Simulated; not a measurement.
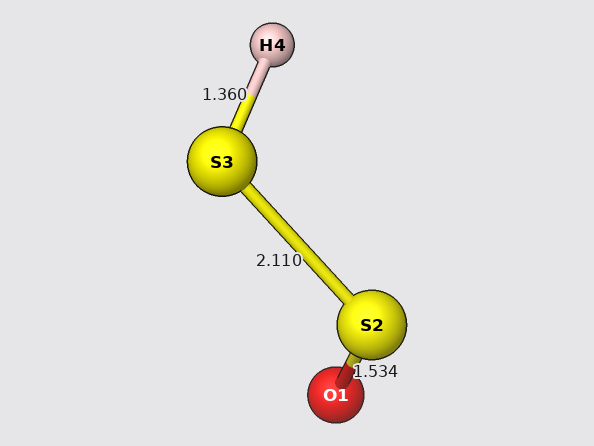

Bond lengths are marked in Å; every bond is drawn as one stick. The species has charge −1 and is a spin singlet. The geometry was computed by an optimisation with PBE0-D4/def2-TZVPD. No frequency run is at hand to confirm it as a minimum.

**Which of the marked bonds are single, double, triple or aromatic?**

O1–S2 single; S2–S3 single; S3–H4 single. This is one Lewis structure.

**Give the structure as SMILES.**

[O-]SS

Run time: the PBE0-D4/def2-TZVPD relaxation behind this (4 atoms in its input) took 15 s of wall time on 2 threads of AMD EPYC 7R13. The host was shared with other jobs. The program was a development build.
